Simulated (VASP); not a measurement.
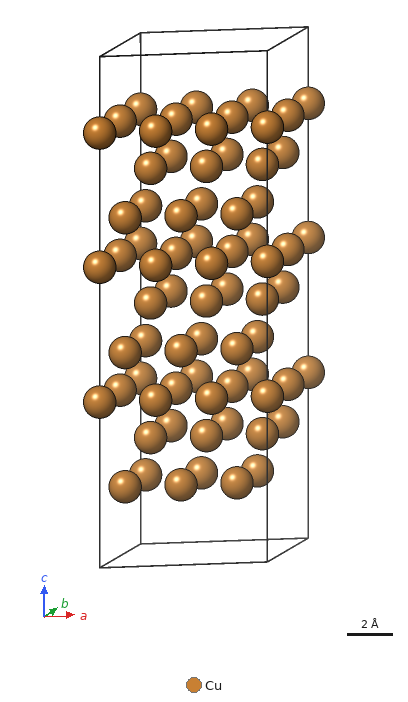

Figure 1. The input geometry (spheres-only view of the 3 × 2 repeat of the cell, with the vacuum cut short, seen slightly off an axis).

Run report: Cu, workfunction calculation (part 1 of 2)

- system: Cu (slab, 9 atoms in the cell)
- method: Kohn-Sham DFT of a periodic cell, PBEsol, VASP PAW PBE potentials, recommended, no spin polarisation (VASP 6.6.1)

### OSZICAR
```
N       E                     dE             d eps       ncg     rms          rms(c)
DAV:   1     0.954158897280E+03    0.95416E+03   -0.43707E+04  4369   0.260E+03
DAV:   2     0.931964670834E+02   -0.86096E+03   -0.83743E+03  4366   0.504E+02
DAV:   3    -0.413390809506E+02   -0.13454E+03   -0.12494E+03  4425   0.244E+02
DAV:   4    -0.470391272322E+02   -0.57000E+01   -0.56244E+01  4916   0.697E+01
DAV:   5    -0.471751387770E+02   -0.13601E+00   -0.13578E+00  5207   0.931E+00    0.250E+01
DAV:   6    -0.414999127064E+02    0.56752E+01   -0.10882E+02  4750   0.145E+02    0.127E+01
DAV:   7    -0.377060476695E+02    0.37939E+01   -0.19777E+01  5177   0.774E+01    0.364E+00
DAV:   8    -0.377234365684E+02   -0.17389E-01   -0.64852E+00  5523   0.629E+01    0.171E+00
DAV:   9    -0.377314504974E+02   -0.80139E-02   -0.11212E+00  5080   0.144E+01    0.191E+00
DAV:  10    -0.376887562160E+02    0.42694E-01   -0.16168E-01  5190   0.130E+01    0.135E+00
DAV:  11    -0.376585975802E+02    0.30159E-01   -0.11710E-01  6121   0.815E+00    0.364E-01
DAV:  12    -0.376614810769E+02   -0.28835E-02   -0.66593E-02  5107   0.309E+00    0.222E-01
DAV:  13    -0.376609699771E+02    0.51110E-03   -0.44183E-03  4992   0.125E+00    0.154E-01
DAV:  14    -0.376603548183E+02    0.61516E-03   -0.32904E-03  5111   0.123E+00    0.801E-02
DAV:  15    -0.376600832235E+02    0.27159E-03   -0.12696E-03  4906   0.753E-01    0.506E-02
DAV:  16    -0.376600408493E+02    0.42374E-04   -0.16983E-04  5710   0.355E-01    0.340E-02
DAV:  17    -0.376600112057E+02    0.29644E-04   -0.22631E-04  5858   0.347E-01    0.368E-02
DAV:  18    -0.376599887411E+02    0.22465E-04   -0.15842E-04  4993   0.246E-01    0.212E-02
DAV:  19    -0.376600193289E+02   -0.30588E-04   -0.73517E-05  4756   0.161E-01    0.148E-02
DAV:  20    -0.376600349798E+02   -0.15651E-04   -0.21705E-05  5123   0.803E-02    0.347E-03
DAV:  21    -0.376600688715E+02   -0.33892E-04   -0.68439E-06  4479   0.336E-02    0.466E-03
DAV:  22    -0.376600878616E+02   -0.18990E-04   -0.68508E-06  4473   0.427E-02    0.410E-03
DAV:  23    -0.376600978989E+02   -0.10037E-04   -0.29497E-06  3335   0.334E-02    0.242E-03
DAV:  24    -0.376601106263E+02   -0.12727E-04   -0.15306E-06  2651   0.193E-02    0.162E-03
DAV:  25    -0.376601162216E+02   -0.55954E-05   -0.39230E-07  2691   0.672E-03    0.246E-03
DAV:  26    -0.376601184694E+02   -0.22477E-05   -0.10926E-06  2582   0.163E-02    0.102E-03
DAV:  27    -0.376601194127E+02   -0.94330E-06   -0.17488E-07  2594   0.707E-03
   1 F= -.37660119E+02 E0= -.37657919E+02  d E =-.660253E-02
```

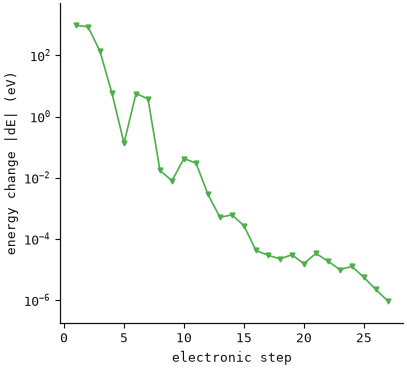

Figure 2. Convergence of the self-consistent field: energy change |dE| against the electronic step. It takes 27 electronic steps. The density is held fixed in the first few steps, and dE rises again when its update begins.

### Parts of OUTCAR
```
PREC = Accurate
   ENCUT = 520
   EDIFF = 1E-6
   ISMEAR = 1
   LREAL = F
   LASPH = T
   NELM = 100
   ISIF = 2
   GGA = PS

 ion  position               nearest neighbor table
   1  0.333  0.333  0.239-   2 2.51   2 2.51   2 2.51
   2  0.667  0.667  0.304-   1 2.51   1 2.51   1 2.51   3 2.51   3 2.51   3 2.51
   3  0.000  0.000  0.369-   2 2.51   2 2.51   2 2.51   4 2.52   4 2.52   4 2.52
   4  0.333  0.333  0.435-   3 2.52   3 2.52   3 2.52   5 2.52   5 2.52   5 2.52
   5  0.667  0.667  0.500-   4 2.52   6 2.52   4 2.52   6 2.52   6 2.52   4 2.52
   6  0.000  0.000  0.565-   7 2.52   7 2.52   7 2.52   5 2.52   5 2.52   5 2.52
   7  0.333  0.333  0.631-   8 2.51   8 2.51   8 2.51   6 2.52   6 2.52   6 2.52
   8  0.667  0.667  0.696-   9 2.51   9 2.51   9 2.51   7 2.51   7 2.51   7 2.51
   9  0.000  0.000  0.761-   8 2.51   8 2.51   8 2.51

  LATTYP: Found a hexagonal cell.
 ALAT       =     2.5236641020
 C/A-ratio  =    12.4757113518

  Lattice vectors:

 A1 = (  -1.2618320510,  -2.1855572230,   0.0000000000)
 A2 = (   2.5236641021,   0.0000000000,   0.0000000000)
 A3 = (   0.0000000000,   0.0000000000,  31.4845048859)

Analysis of symmetry for initial positions (statically):
=====================================================================
 Subroutine PRICEL returns:
 Original cell was already a primitive cell.

 Routine SETGRP: Setting up the symmetry group for a
 hexagonal supercell.

 Subroutine GETGRP returns: Found 12 space group operations
 (whereof  6 operations were pure point group operations)
 out of a pool of 24 trial point group operations.

The static configuration has the point symmetry C_3v.
 The point group associated with its full space group is D_3d.

Analysis of symmetry for dynamics (positions and initial velocities):
=====================================================================
 Subroutine PRICEL returns:
 Original cell was already a primitive cell.

 Routine SETGRP: Setting up the symmetry group for a
 hexagonal supercell.

 Subroutine GETGRP returns: Found 12 space group operations
 (whereof  6 operations were pure point group operations)
 out of a pool of 24 trial point group operations.

The dynamic configuration has the point symmetry C_3v.
 The point group associated with its full space group is D_3d.

 Subroutine INISYM returns: Found 12 space group operations
 (whereof  6 operations are pure point group operations),
 and found     1 'primitive' translations

----------------------------------------------------------------------------------------

                                     Primitive cell

  volume of cell :     173.6563

  direct lattice vectors                    reciprocal lattice vectors
     2.523664102  0.000000000  0.000000000     0.396249247 -0.228774609  0.000000000
     1.261832051  2.185557223  0.000000000     0.000000000  0.457549219  0.000000000
     0.000000000  0.000000000 31.484504886     0.000000000  0.000000000  0.031761656

  length of vectors
     2.523664102  2.523664102 31.484504886     0.457549219  0.457549219  0.031761656

  position of ions in fractional coordinates (direct lattice)
     0.333333333  0.333333333  0.239435886
     0.666666667  0.666666667  0.304191726
     0.000000000  0.000000000  0.369300486
     0.333333333  0.333333333  0.434579078
     0.666666667  0.666666667  0.500000000
     0.000000000  0.000000000  0.565420922
     0.333333333  0.333333333  0.630699514
     0.666666667  0.666666667  0.695808274
     0.000000000  0.000000000  0.760564114

  ion indices of the primitive-cell ions
   primitive index   ion index
                 1           1
                 2           2
                 3           3
                 4           4
                 5           5
                 6           6
                 7           7
                 8           8
                 9           9

----------------------------------------------------------------------------------------

 KPOINTS: regular mesh

Automatic generation of k-mesh.
 Grid dimensions read from file:
 generate k-points for:   18   18    1

 Generating k-lattice:

  Cartesian coordinates                     Fractional coordinates (reciprocal lattice)
     0.022013847 -0.012709701  0.000000000     0.055555556  0.000000000  0.000000000
     0.000000000  0.025419401  0.000000000     0.000000000  0.055555556  0.000000000
     0.000000000  0.000000000  0.031761656     0.000000000  0.000000000  1.000000000

  Length of vectors
     0.025419401  0.025419401  0.031761656

  Shift w.r.t. Gamma in fractional coordinates (k-lattice)
     0.000000000  0.000000000  0.000000000

 Subroutine IBZKPT returns following result:
 ===========================================

 Found     37 irreducible k-points:

 Following reciprocal coordinates:
            Coordinates               Weight
  0.000000  0.000000  0.000000      1.000000
  0.055556 -0.000000  0.000000      6.000000
  0.111111 -0.000000  0.000000      6.000000
  0.166667 -0.000000  0.000000      6.000000
  0.222222 -0.000000  0.000000      6.000000
  0.277778  0.000000  0.000000      6.000000
  0.333333 -0.000000  0.000000      6.000000
  0.388889 -0.000000  0.000000      6.000000
  0.444444 -0.000000  0.000000      6.000000
  0.500000  0.000000  0.000000      3.000000
  0.111111  0.055556  0.000000      6.000000
  0.166667  0.055556  0.000000     12.000000
  0.222222  0.055556  0.000000     12.000000
  0.277778  0.055556  0.000000     12.000000
  0.333333  0.055556  0.000000     12.000000
  0.388889  0.055556  0.000000     12.000000
  0.444444  0.055556  0.000000     12.000000
  0.500000  0.055556  0.000000     12.000000
  0.222222  0.111111  0.000000      6.000000
  0.277778  0.111111  0.000000     12.000000
  0.333333  0.111111  0.000000     12.000000
  0.388889  0.111111  0.000000     12.000000
  0.444444  0.111111  0.000000     12.000000
  0.500000  0.111111  0.000000     12.000000
 [... further k-points ...]
   k-points           NKPTS =     37   k-points in BZ     NKDIM =     37   number of bands    NBANDS=     59
   number of dos      NEDOS =    301   number of ions     NIONS =      9
   total plane-waves  NPLWV =  96000
   dimension x,y,z NGX =    20 NGY =   20 NGZ =  240
   dimension x,y,z NGXF=    40 NGYF=   40 NGZF=  480
   ions per type =               9
   NGX,Y,Z   is equivalent  to a cutoff of  13.17, 13.17, 12.67 a.u.
   NGXF,Y,Z  is equivalent  to a cutoff of  26.35, 26.35, 25.35 a.u.
 SYSTEM =  unknown system
   PREC   = accura    normal or accurate (medium, high low for compatibility)
   ISTART =      0    job   : 0-new  1-cont  2-samecut
   ICHARG =      2    charge: 1-file 2-atom 10-const
   ISPIN  =      1    spin polarized calculation?
   LNONCOLLINEAR =      F non collinear calculations
   LSORBIT =      F    spin-orbit coupling
   LASPH  =      T    aspherical Exc in radial PAW
   ENCUT  =  520.0 eV  38.22 Ry    6.18 a.u.   4.69  4.69 58.54*2*pi/ulx,y,z
   NELM   =    100;   NELMIN=  2; NELMDL= -5     # of ELM steps
   EDIFF  = 0.1E-05   stopping-criterion for ELM
   LREAL  =      F    real-space projection
   EDIFFG = 0.1E-04   stopping-criterion for IOM
   NSW    =      0    number of steps for IOM
   IBRION =     -1    ionic relax: 0-MD 1-quasi-New 2-CG
   NFREE  =      0    steps in history (QN), initial steepest desc. (CG)
   ISIF   =      2    stress and relaxation
   ISYM   =      2    0-nonsym 1-usesym 2-fastsym
   POTIM  = 0.5000    time-step for ionic-motion
   TEBEG  =    0.0;   TEEND  =   0.0 temperature during run
   PSTRESS=    0.0 pullay stress
   NELECT =      99.0000    total number of electrons
   NUPDOWN=      -1.0000    fix difference up-down
   EMIN   =  10.00;   EMAX   =-10.00  energy-range for DOS
   EFERMI =   0.00;   METHOD = LEGACY
   ISMEAR =     1;   SIGMA  =   0.20  broadening in eV -4-tet -1-fermi 0-gaus
   EFERMI_NEDOS =   21; number of points for ismear=-14 and -15
   IALGO  =     38    algorithm
   IMIX   =      4    mixing-type and parameters
     AMIX     =   0.40;   BMIX     =  1.00
     AMIX_MAG =   1.60;   BMIX_MAG =  1.00
  volume/ion in A,a.u.               =      19.30       130.21
  Fermi-wavevector in a.u.,A,eV,Ry     =   1.357447  2.565204 25.070960  1.842664
  Thomas-Fermi vector in A             =   2.484365
   LORBIT       =      0    0 simple, 1 ext, 2 COOP (PROOUT), +10 PAW based schemes
   GGA     = PS    functional components
   LHFCALC =     F    Hartree Fock is set to
   AEXX    =    0.0000 exact exchange contribution
   IVDW    =     0    specifies the selected vdW correction
   LEPSILON=     F    determine dielectric tensor
   LRPA    =     F    only Hartree local field effects (RPA)
 non-spin polarized calculation
 Methfessel and Paxton  Order N= 1 SIGMA  =   0.20
  energy-cutoff  :      520.00
  volume of cell :      173.66
 maximum number of plane-waves:      4725
   NGX =  9   NGY =  9   NGZ =117

 number of electron      99.0000018 magnetization

 Free energy of the ion-electron system (eV)
  ---------------------------------------------------
  ext. energy  EPLUGINS =         0.00000000
  ---------------------------------------------------
  free energy    TOTEN  =       -37.66011941 eV

  energy without entropy =      -37.65351688  energy(sigma->0) =      -37.65791857

 E-fermi :   2.6565     XC(G=0):  -8.3060     alpha+bet : -8.2167

 val. band max:        2.6492319400   @ k =   0.3889   0.1667   0.0000
 cond. band min:       2.6584504618   @ k =   0.3889   0.1111   0.0000
 fundamental gap:      0.0092185218
 Fermi energy:         2.6564941188

 k-point     1 :       0.0000    0.0000    0.0000
  band No.  band energies     occupation
      1      -6.9378      2.00000
      2      -6.6311      2.00000
      3      -6.1276      2.00000
      4      -5.4384      2.00000
      5      -4.6261      2.00000
      6      -3.8007      2.00000
      7      -3.1409      2.00000
      8      -2.7798      2.00000
      9      -2.6706      2.00000
     10      -0.7101      2.00000
     11      -0.6993      2.00000
     12      -0.5749      2.00000
     13      -0.5523      2.00000
     14      -0.5083      2.00000
     15      -0.5083      2.00000
     16      -0.4714      2.00000
     17      -0.4714      2.00000
     18      -0.4664      2.00000
     19      -0.4632      2.00000
     20      -0.4632      2.00000
     21      -0.4044      2.00000
     22      -0.4044      2.00000
     23      -0.4041      2.00000
     24      -0.4040      2.00000
     25      -0.3603      2.00000
     26      -0.3430      2.00000
     27      -0.3430      2.00000
     28      -0.3428      2.00000
     29      -0.3428      2.00000
     30      -0.1313      2.00000
     31      -0.1313      2.00000
     32      -0.1303      2.00000
     33      -0.1303      2.00000
     34      -0.0321      2.00000
     35       0.3759      2.00000
     36       0.3759      2.00000
     37       0.3832      2.00000
     38       0.3832      2.00000
     39       0.4150      2.00000
     40       0.4150      2.00000
     41       0.4737      2.00000
     42       0.4737      2.00000
     43       0.5919      2.00000
     44       0.5919      2.00000
     45       0.7156      2.00000
     46       0.7458      2.00000
     47       0.7458      2.00000
     48       0.8847      2.00000
     49       0.8847      2.00000
     50       1.0017      2.00000
     51       1.0017      2.00000
     52       1.0233      2.00000
     53       1.0233      2.00000
     54       1.9459      2.00001
     55       2.1260      2.00114
     56       6.9255      0.00000
     57       7.2997      0.00000
     58       7.5219      0.00000
     59       8.5879      0.00000
```

The VASP run behind this took 79 s (wall time) on 8 MPI ranks of AMD EPYC 9R45 (Zen 5). The command was `mpirun -np 8 vasp_std > vasp.out`. The host was shared with other jobs, which can slow a run.
